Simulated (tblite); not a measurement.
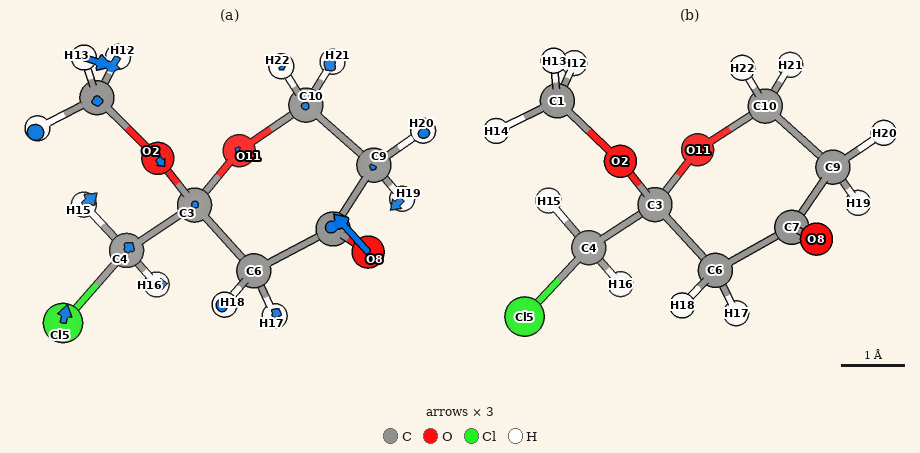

The structure of C$_{7}$H$_{11}$ClO$_{3}$ before (left) and after (right) a relaxation, at one scale. The blue arrows give the displacements, 3 times their true length.

The picture is a ball-and-stick view, seen face on.

These are results of GFN2-xTB geometry optimisation, gas phase (tblite 0.8.0), not measurements. 

Describe what moved and what it gained.

The atom that moves furthest after the best rigid fit is O8 (0.32 Å). Largest moves by element: O 0.32 Å, H 0.17 Å, Cl 0.11 Å, C 0.08 Å. Near-neighbour distances that change, for instance: C7–O8 1.236 → 1.201 Å, O2–C3 1.427 → 1.398 Å, C3–C4 1.567 → 1.540 Å, C3–O11 1.439 → 1.412 Å. Bond angles that change, for instance: C6–C7–C9 117.1° → 112.3°, O2–C1–H13 109.1° → 105.6°, O8–C7–C9 120.5° → 123.9°. Over 63 geometry steps the energy falls by 0.221 eV.

Time and hardware: the GFN2-xTB geometry optimisation behind this (22 atoms in its input) needed 0.44 s of wall time on 2 threads of AMD EPYC 9R45, with a peak memory of 0.18 GiB. The host was shared with other jobs, which can slow a run.
